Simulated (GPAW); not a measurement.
# O K ELNES/XANES of Zn2P2O7 (C2/m) from DFT, part 4 of 5

How do site, polarisation and core hole shape the O K edge of Zn2P2O7 (C2/m)?

GPAW 26.7.0; X-ray absorption from dipole matrix elements to empty bands, plane-wave PAW LDA.

So far. Step 7 (Spectrum with FCH, O atom 6): Main maxima below 24 eV (height): 5.2 eV (4.33) and 13.9 eV (0.96).  Step 7 (Spectrum with FCH, O atom 6): The hole costs E(hole) − E(ground) = 531.18 eV, and the lowest empty level of the hole cell on the spectrum's mesh lies at 6.46 eV, which puts the zero at 537.64 eV. With the free-atom term of -8.83 eV for this edge, the photon energy is 528.81 eV.

## 8. Spectrum with FCH, O atom 8

The holes are 6.5 Å apart. The excited electron is left out and a uniform background balances the charge. After the field has converged, empty bands are computed with the density fixed and the dipole matrix elements are summed.

The absorber has 1 P at 1.53 Å (terminal, site symmetry 1).

File xas.py:

```python
import numpy as np
from ase import Atoms
from ase.parallel import parprint, paropen
from gpaw import GPAW, PW, FermiDirac, Mixer, MixerDif, setup_paths
from gpaw.test import gen
setup_paths.insert(0, '.')
gen('O', name='fch1s', xcname='LDA', corehole=(1, 0, 1), write_xml=True)
from gpaw.mpi import world
world.barrier()

atoms = Atoms('Zn4P4O14',
    cell=[[2.165976, -4.194315, 4.408351],
     [2.165976, 4.194315, 4.408351],
     [-6.65253, 0, 0]],
    scaled_positions=[[0.440655, 0.059345, 0.75],
     [0.940655, 0.559345, 0.25],
     [0.059345, 0.440655, 0.75],
     [0.559345, 0.940655, 0.25],
     [0.453538, 0.453538, 0.238989],
     [0.953538, 0.953538, 0.738989],
     [0.046462, 0.046462, 0.261011],
     [0.546462, 0.546462, 0.761011],
     [0.39361, 0.39361, 0.773724],
     [0.89361, 0.89361, 0.273724],
     [0, 0, 0],
     [0.5, 0.5, 0.5],
     [0.10639, 0.10639, 0.726276],
     [0.60639, 0.60639, 0.226276],
     [0.290608, 0.98647, 0.360411],
     [0.790608, 0.48647, 0.860411],
     [0.51353, 0.209392, 0.139589],
     [0.01353, 0.709392, 0.639589],
     [0.209392, 0.51353, 0.139589],
     [0.709392, 0.01353, 0.639589],
     [0.98647, 0.290608, 0.360411],
     [0.48647, 0.790608, 0.860411]],
    pbc=True)
atoms.calc = calc = GPAW(legacy_gpaw=True, mode=PW(500), xc='LDA', setups={14: 'fch1s'},
    kpts={'size': (3, 3, 3), 'gamma': True}, occupations=FermiDirac(0.02),
    charge=0, mixer=Mixer(0.1, 5, 50), maxiter=150,
    convergence={'density': 0.0001}, txt='scf.txt')
energy = atoms.get_potential_energy() + calc.get_reference_energy()
ef = calc.get_fermi_level()
out = dict(energy=energy, fermi=ef, forces=atoms.get_forces().tolist())
parprint(f'all-electron energy {energy:.4f} eV, Fermi level {ef:.4f} eV')
ev = np.array([[calc.get_eigenvalues(k, s) for k in range(len(calc.get_ibz_k_points()))] for s in range(calc.get_number_of_spins())])
out['homo'], out['lumo'], out['counts'] = ev[ev < ef].max(), ev[ev > ef].min(), sorted(set((ev < ef).sum((0, 2)).tolist()))
out['filled'] = (ev[:, 0] < ef).sum(1).tolist()

from ase.units import Ha
from gpaw.xas import dipole_matrix_elements
nb = int(calc.get_number_of_electrons() / 2) + 149
top, nb = nb, nb + 8 + nb // 12
nscf = calc.fixed_density(kpts={'size': (3, 3, 3), 'gamma': True}, nbands=nb,
    convergence={'bands': top, 'eigenstates': 1e-5}, maxiter=60, txt='nscf.txt')
cell = atoms.cell.array
ops = [cell.T @ U.T @ np.linalg.inv(cell.T) for U in nscf.wfs.kd.symmetry.op_scc]
filled = [76]  # bands filled in the ground state, by spin
E = np.arange(-6, 34, 0.1)
fwhm = np.interp(E, [4, 25], [0.9, 3.5])
Y, X, zero, highest = 0, 0, 1e9, 1e9
for spin in range(nscf.get_number_of_spins()):
    wfs = nscf.wfs
    A = dipole_matrix_elements(wfs.setups[14])
    eps = np.zeros((wfs.kd.nibzkpts, nb))
    d = np.zeros((3, A.shape[1], wfs.kd.nibzkpts, nb), complex)
    for kpt in wfs.kpt_u:
        if kpt.s == spin and 14 in kpt.P_ani:
            eps[kpt.k] = kpt.eps_n * Ha
            d[:, :, kpt.k] = (kpt.weight * wfs.nspins / 2) ** 0.5 * np.inner(A, kpt.P_ani[14])
    world.sum(eps)
    world.sum(d)
    T = np.einsum('amkn,bmkn->abkn', d, d.conj()).real
    T = sum(np.einsum('ai,ijkn,bj->abkn', R, T, R) for R in ops) / len(ops)
    empty = np.ones_like(eps, bool) & (np.arange(nb) >= filled[spin])
    zero, highest = min(zero, eps[empty].min()), min(highest, eps[:, top - 1].min())
    lines = [(eps, T, empty)] if spin == 0 else lines + [(eps, T, empty)]
for eps, T, empty in lines:
    f = np.einsum('aakn->akn', T).reshape(3, -1)
    x = eps.ravel() - zero
    w = np.interp(x, E, fwhm) / 2.35482
    g = np.exp(-0.5 * ((E[:, None] - x) / w) ** 2) / (w * (2 * np.pi) ** 0.5)
    Y = Y + (f * empty.ravel()) @ g.T
    X = X + (f * ~empty.ravel()) @ g.T
out.update(E=E.round(2).tolist(), xas=Y.tolist(), xes=X.tolist(), zero=zero, valid=highest - zero, nk=len(eps), nb=nb)
for i in range(0, len(E), 10):
    parprint(f'{E[i]:7.2f}', *(f'{v:10.3e}' for v in Y[:, i]))
import json
with paropen('out.json', 'w') as f:
    json.dump(out, f)
```

Command:

```console
OMP_NUM_THREADS=1 mpirun -n 4 gpaw python xas.py
```

Numbers of over 12 decimals in the logs are rounded to 6 here.

Log:

```text
Input parameters:
  convergence: {density: 0.0001}
  kpts: {gamma: True,
         size: (3, 3, 3)}
  maxiter: 150
  mixer: {backend: pulay,
          beta: 0.1,
          method: separate,
          nmaxold: 5,
          weight: 50}
  mode: {ecut: 500.0,
         name: pw}
  occupations: {fixmagmom: False,
                name: fermi-dirac,
                width: 0.02}
  setups: {14: fch1s}

Initialize ...

[...]
*p    :    -0.067100
*d    :     0.000000
--------------------------------

Diagonalizing with gridspacing h=0.050

state   all-electron     PAW
-------------------------------
2s:      -1.594915    -1.596334
2p:      -1.067100    -1.073375
*d:                   -0.060686
*f:                   -0.013559
-------------------------------
all-electron energy -260255.8013 eV, Fermi level 3.9220 eV
[...]
32.00  5.396e-05  5.266e-05  5.505e-05
  33.00  5.612e-05  5.113e-05  5.221e-05
[key lines of the parts left out:]
Converged after 16 iterations.
Dipole moment: (0.386900, 0.399707, -0.039090) |e|*Ang
Free energy:   -173.725037
Fermi level: 3.92204
```

Run time: 5.3 min. Hardware: 4 MPI ranks of Arm Neoverse V1, shared host; peak memory 0.61 GiB; 21 min of CPU time.

The O K spectrum, O atom 8, full core hole (charged cell) (energy from the lowest empty level; intensity scaled to a mean of 1 over the first 20 eV; polarised curves are means over the symmetry-equivalent atoms):

| E (eV) | isotropic | ε ∥ x | ε ∥ y | ε ∥ z |
| --- | --- | --- | --- | --- |
| -2.0 | 0.00 | 0.00 | 0.00 | 0.00 |
| -0.5 | 0.00 | 0.00 | 0.00 | 0.00 |
| 1.0 | 0.28 | 0.33 | 0.25 | 0.25 |
| 2.5 | 1.76 | 1.78 | 2.44 | 1.06 |
| 4.0 | 2.80 | 2.66 | 2.83 | 2.93 |
| 5.5 | 1.74 | 1.61 | 1.71 | 1.89 |
| 7.0 | 1.13 | 0.91 | 1.29 | 1.18 |
| 8.5 | 1.05 | 0.74 | 1.03 | 1.38 |
| 10.0 | 0.75 | 0.65 | 0.80 | 0.82 |
| 11.5 | 0.68 | 0.76 | 0.72 | 0.56 |
| 13.0 | 0.58 | 0.57 | 0.73 | 0.43 |
| 14.5 | 0.62 | 0.64 | 0.68 | 0.53 |
| 16.0 | 0.51 | 0.58 | 0.45 | 0.51 |
| 17.5 | 0.57 | 0.60 | 0.49 | 0.61 |
| 19.0 | 0.63 | 0.59 | 0.57 | 0.71 |
| 20.5 | 0.69 | 0.60 | 0.71 | 0.76 |
| 22.0 | 0.77 | 0.58 | 0.95 | 0.78 |
| 23.5 | 0.79 | 0.55 | 1.11 | 0.72 |
| 25.0 | 0.79 | 0.59 | 1.09 | 0.67 |
| 26.5 | 0.80 | 0.68 | 0.99 | 0.73 |
| 28.0 | 0.84 | 0.75 | 0.93 | 0.84 |
| 29.5 | 0.85 | 0.76 | 0.89 | 0.89 |
| 31.0 | 0.80 | 0.76 | 0.81 | 0.84 |

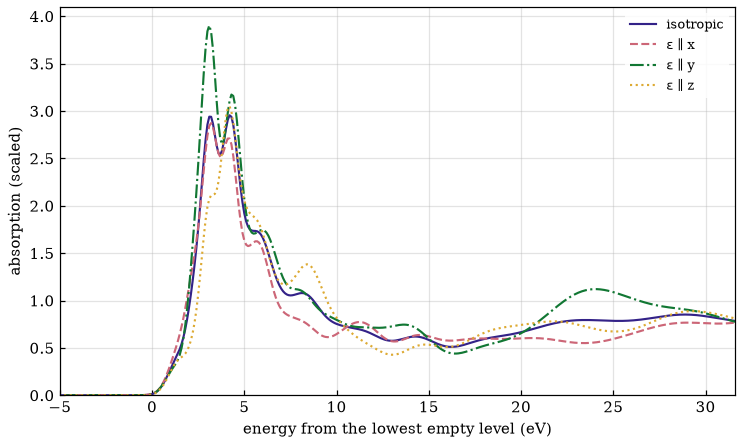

The O K edge, O atom 8, full core hole (charged cell): main maxima at 3.1 and 4.2 eV.

Main maxima below 24 eV (height): 3.1 eV (2.94) and 4.2 eV (2.95). 

The hole costs E(hole) − E(ground) = 529.80 eV, and the lowest empty level of the hole cell on the spectrum's mesh lies at 6.37 eV, which puts the zero at 536.16 eV. With the free-atom term of -8.83 eV for this edge, the photon energy is 527.33 eV.

## 9. Excitation energy, O atom 5

With the excited electron kept in the cell the system stays neutral, and the energy difference is an excitation energy by itself. In a small cell that electron takes up a good share of the lowest empty band, or all of one, which shifts the value from the true onset.

Changed against the first core-hole run: core hole to XCH, with the smearing that suits a partly filled band.

File scf.py:

```python
import numpy as np
from ase import Atoms
from ase.parallel import parprint, paropen
from gpaw import GPAW, PW, FermiDirac, Mixer, MixerDif, setup_paths
from gpaw.test import gen
setup_paths.insert(0, '.')
gen('O', name='fch1s', xcname='LDA', corehole=(1, 0, 1), write_xml=True)
from gpaw.mpi import world
world.barrier()

atoms = Atoms('Zn4P4O14',
    cell=[[2.165976, -4.194315, 4.408351],
     [2.165976, 4.194315, 4.408351],
     [-6.65253, 0, 0]],
    scaled_positions=[[0.440655, 0.059345, 0.75],
     [0.940655, 0.559345, 0.25],
     [0.059345, 0.440655, 0.75],
     [0.559345, 0.940655, 0.25],
     [0.453538, 0.453538, 0.238989],
     [0.953538, 0.953538, 0.738989],
     [0.046462, 0.046462, 0.261011],
     [0.546462, 0.546462, 0.761011],
     [0.39361, 0.39361, 0.773724],
     [0.89361, 0.89361, 0.273724],
     [0, 0, 0],
     [0.5, 0.5, 0.5],
     [0.10639, 0.10639, 0.726276],
     [0.60639, 0.60639, 0.226276],
     [0.290608, 0.98647, 0.360411],
     [0.790608, 0.48647, 0.860411],
     [0.51353, 0.209392, 0.139589],
     [0.01353, 0.709392, 0.639589],
     [0.209392, 0.51353, 0.139589],
     [0.709392, 0.01353, 0.639589],
     [0.98647, 0.290608, 0.360411],
     [0.48647, 0.790608, 0.860411]],
    pbc=True)
atoms.calc = calc = GPAW(legacy_gpaw=True, mode=PW(500), xc='LDA', setups={8: 'fch1s'},
    kpts={'size': (3, 3, 3), 'gamma': True}, occupations=FermiDirac(0.04),
    charge=-1, mixer=Mixer(0.1, 5, 50), maxiter=150,
    convergence={'density': 0.0001}, txt='scf.txt')
energy = atoms.get_potential_energy() + calc.get_reference_energy()
ef = calc.get_fermi_level()
out = dict(energy=energy, fermi=ef, forces=atoms.get_forces().tolist())
parprint(f'all-electron energy {energy:.4f} eV, Fermi level {ef:.4f} eV')
ev = np.array([[calc.get_eigenvalues(k, s) for k in range(len(calc.get_ibz_k_points()))] for s in range(calc.get_number_of_spins())])
out['homo'], out['lumo'], out['counts'] = ev[ev < ef].max(), ev[ev > ef].min(), sorted(set((ev < ef).sum((0, 2)).tolist()))
out['filled'] = (ev[:, 0] < ef).sum(1).tolist()
import json
with paropen('out.json', 'w') as f:
    json.dump(out, f)
```

Command:

```console
OMP_NUM_THREADS=1 mpirun -n 4 gpaw python scf.py
```

Log:

```text
Input parameters:
  charge: -1
  convergence: {density: 0.0001}
  kpts: {gamma: True,
         size: (3, 3, 3)}
  maxiter: 150
  mixer: {backend: pulay,
          beta: 0.1,
          method: separate,
          nmaxold: 5,
          weight: 50}
  mode: {ecut: 500.0,
         name: pw}
  occupations: {fixmagmom: False,
                name: fermi-dirac,
                width: 0.04}
  setups: {8: fch1s}

Initialize ...

[...]
2s(2) :    -1.594915     1.065643
*s    :    -0.594915
2p(4) :    -1.067100     0.787205
*p    :    -0.067100
*d    :     0.000000
--------------------------------

Diagonalizing with gridspacing h=0.050

state   all-electron     PAW
-------------------------------
2s:      -1.594915    -1.596334
2p:      -1.067100    -1.073375
*d:                   -0.060686
*f:                   -0.013559
-------------------------------
all-electron energy -260248.3589 eV, Fermi level 7.7869 eV
[key lines of the parts left out:]
Converged after 16 iterations.
Dipole moment: (-0.504110, 0.000000, -0.065649) |e|*Ang
Free energy:   -166.289462
Fermi level: 7.78687
```

Wall time 65 s (4 MPI ranks); peak memory 0.31 GiB; 4.3 min of CPU time.

The total-energy difference is 537.24 eV. With the free-atom term of -8.83 eV for this edge, the photon energy is 528.41 eV.

## 10. Spectrum with HCH, O atom 5

The holes are 6.5 Å apart. The data set carries half a charge, which charge=0 leaves uncompensated but for the background. Half a hole is Slater's transition state, a compromise that weakens the attraction. After the field has converged, empty bands are computed with the density fixed and the dipole matrix elements are summed.

Changed against the first core-hole run: core hole from full to half.

xas.py: that of step 8 with these lines changed.

```diff
@@ -6,3 +6,3 @@
 setup_paths.insert(0, '.')
-gen('O', name='fch1s', xcname='LDA', corehole=(1, 0, 1), write_xml=True)
+gen('O', name='hch1s', xcname='LDA', corehole=(1, 0, 0.5), write_xml=True)
 from gpaw.mpi import world
@@ -37,3 +37,3 @@
     pbc=True)
-atoms.calc = calc = GPAW(legacy_gpaw=True, mode=PW(500), xc='LDA', setups={14: 'fch1s'},
+atoms.calc = calc = GPAW(legacy_gpaw=True, mode=PW(500), xc='LDA', setups={8: 'hch1s'},
     kpts={'size': (3, 3, 3), 'gamma': True}, occupations=FermiDirac(0.02),
@@ -63,3 +63,3 @@
     wfs = nscf.wfs
-    A = dipole_matrix_elements(wfs.setups[14])
+    A = dipole_matrix_elements(wfs.setups[8])
     eps = np.zeros((wfs.kd.nibzkpts, nb))
@@ -67,5 +67,5 @@
     for kpt in wfs.kpt_u:
-        if kpt.s == spin and 14 in kpt.P_ani:
+        if kpt.s == spin and 8 in kpt.P_ani:
             eps[kpt.k] = kpt.eps_n * Ha
-            d[:, :, kpt.k] = (kpt.weight * wfs.nspins / 2) ** 0.5 * np.inner(A, kpt.P_ani[14])
+            d[:, :, kpt.k] = (kpt.weight * wfs.nspins / 2) ** 0.5 * np.inner(A, kpt.P_ani[8])
     world.sum(eps)
```

Command:

```console
OMP_NUM_THREADS=1 mpirun -n 4 gpaw python xas.py
```

Log:

```text
Input parameters:
  convergence: {density: 0.0001}
  kpts: {gamma: True,
         size: (3, 3, 3)}
  maxiter: 150
  mixer: {backend: pulay,
          beta: 0.1,
          method: separate,
          nmaxold: 5,
          weight: 50}
  mode: {ecut: 500.0,
         name: pw}
  occupations: {fixmagmom: False,
                name: fermi-dirac,
                width: 0.02}
  setups: {8: hch1s}

Initialize ...

[...]
*p    :     0.332066
*d    :     0.000000
--------------------------------

Diagonalizing with gridspacing h=0.050

state   all-electron     PAW
-------------------------------
2s:      -1.207218    -1.208471
2p:      -0.667934    -0.672941
*d:                    0.000894
*f:                    0.033554
-------------------------------
all-electron energy -260528.7300 eV, Fermi level 4.1128 eV
[...]
32.00  5.775e-05  6.312e-05  6.901e-05
  33.00  5.475e-05  6.148e-05  6.502e-05
[key lines of the parts left out:]
Converged after 16 iterations.
Dipole moment: (-0.440433, 0.000000, -0.072068) |e|*Ang
Free energy:   -161.238188
Fermi level: 4.11284
```

Wall time 3.6 min (4 MPI ranks); peak memory 0.42 GiB.

```
E (eV)  first run  this run
  -2.0       0.00      0.00
  -1.0       0.00      0.00
   0.0       0.01      0.00
   1.0       0.30      0.20
   2.0       1.02      0.83
   3.0       1.87      0.60
   4.0       2.58      1.55
   5.0       2.29      2.49
   6.0       1.56      2.06
   7.0       1.39      1.70
   8.0       1.45      1.82
   9.0       1.23      1.70
  10.0       0.96      1.23
  11.0       0.73      0.90
  12.0       0.65      0.79
  13.0       0.55      0.67
  14.0       0.52      0.62
  15.0       0.47      0.53
  16.0       0.43      0.46
  17.0       0.48      0.48
  18.0       0.53      0.51
  19.0       0.57      0.54
  20.0       0.61      0.57
  21.0       0.64      0.59
  22.0       0.65      0.60
  23.0       0.68      0.61
  24.0       0.74      0.67
  25.0       0.84      0.76
  26.0       0.92      0.86
  27.0       0.96      0.92
  28.0       0.94      0.92
  29.0       0.88      0.89
  30.0       0.84      0.85
  31.0       0.80      0.82
```

Against the first run the r.m.s. difference is 35 %. A shift of +1.0 eV leaves 17 %. The highest intensity below 16 eV goes from 4.4 eV (2.89) to 5.1 eV (2.50).

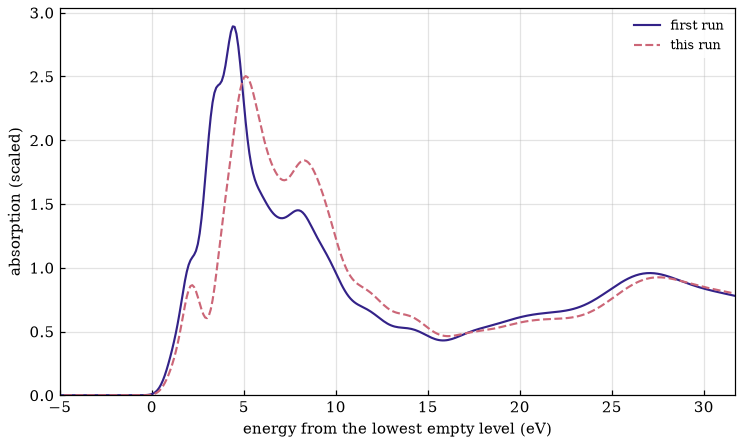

The effect of the change (core hole from full to half).

## 11. Reference energy of the cell

The cell and mesh change for the next run, so it gets a reference energy of its own.

File scf.py:

```python
import numpy as np
from ase import Atoms
from ase.parallel import parprint, paropen
from gpaw import GPAW, PW, FermiDirac, Mixer, MixerDif, setup_paths
from gpaw.test import gen
setup_paths.insert(0, '.')
gen('O', name='nch1s', xcname='LDA', corehole=(1, 0, 0), write_xml=True)
from gpaw.mpi import world
world.barrier()

atoms = Atoms('Zn2P2O7',
    cell=[[-1.160289, 0, 4.408351],
     [3.326265, -4.194315, 0],
     [3.326265, 4.194315, 0]],
    scaled_positions=[[0.5, 0.690655, 0.309345],
     [0.5, 0.309345, 0.690655],
     [0.907076, 0.214549, 0.214549],
     [0.092924, 0.785451, 0.785451],
     [0.78722, 0.619886, 0.619886],
     [0, 0, 0],
     [0.21278, 0.380114, 0.380114],
     [0.277078, 0.930197, 0.626059],
     [0.722922, 0.373941, 0.069803],
     [0.722922, 0.069803, 0.373941],
     [0.277078, 0.626059, 0.930197]],
    pbc=True)
atoms.calc = calc = GPAW(legacy_gpaw=True, mode=PW(500), xc='LDA', setups={4: 'nch1s'},
    kpts={'size': (4, 3, 3), 'gamma': True}, occupations=FermiDirac(0.02),
    charge=0, mixer=Mixer(0.1, 5, 50), maxiter=150,
    convergence={'density': 0.0001}, txt='scf.txt')
energy = atoms.get_potential_energy() + calc.get_reference_energy()
ef = calc.get_fermi_level()
out = dict(energy=energy, fermi=ef, forces=atoms.get_forces().tolist())
parprint(f'all-electron energy {energy:.4f} eV, Fermi level {ef:.4f} eV')
ev = np.array([[calc.get_eigenvalues(k, s) for k in range(len(calc.get_ibz_k_points()))] for s in range(calc.get_number_of_spins())])
out['homo'], out['lumo'], out['counts'] = ev[ev < ef].max(), ev[ev > ef].min(), sorted(set((ev < ef).sum((0, 2)).tolist()))
out['filled'] = (ev[:, 0] < ef).sum(1).tolist()
import json
with paropen('out.json', 'w') as f:
    json.dump(out, f)
```

Command:

```console
OMP_NUM_THREADS=1 mpirun -n 4 gpaw python scf.py
```

Log:

```text
Input parameters:
  convergence: {density: 0.0001}
  kpts: {gamma: True,
         size: (4, 3, 3)}
  maxiter: 150
  mixer: {backend: pulay,
          beta: 0.1,
          method: separate,
          nmaxold: 5,
          weight: 50}
  mode: {ecut: 500.0,
         name: pw}
  occupations: {fixmagmom: False,
                name: fermi-dirac,
                width: 0.02}
  setups: {4: nch1s}

Initialize ...

[...]
2s(2) :    -0.872866     1.079797
*s    :     0.127134
2p(4) :    -0.337925     0.876472
*p    :     0.662075
*d    :     0.000000
--------------------------------

Diagonalizing with gridspacing h=0.050

state   all-electron     PAW
-------------------------------
2s:      -0.872866    -0.873954
2p:      -0.337925    -0.341740
*d:                    0.050276
*f:                    0.077289
-------------------------------
all-electron energy -130392.7943 eV, Fermi level 4.0824 eV
[key lines of the parts left out:]
Converged after 16 iterations.
Dipole moment: (-0.000000, -0.000000, 0.000000) |e|*Ang
Free energy:    -76.422842
Fermi level: 4.08239
```

Wall time 21 s (4 MPI ranks); peak memory 0.23 GiB; 82 s of CPU time.

Reference energy: -130392.794 eV with the cores included.

(Continued in part 5 of 5.)

[Banner, clock and machine lines of the logs are left out without a mark of their own.]

[Logs are printed without paths, hosts, clocks, repeated set-up lines and the standing remarks that a program may print on its own settings, such as how far it seeks lower states.]

[Hosts, paths, dates, database ids (printed as entryN), source tags and the programs' standing remarks are cut or masked in the printed files.]

[Lists of maxima count a maximum above −3 eV only where it reaches 4 % of the highest in the window and stands out from its surroundings by 2 % of it (1.5 % where it reaches 55 %); shoulders and weaker maxima are passed over, and of the rest the first, up to two pre-edge ones and the few strongest are named.]
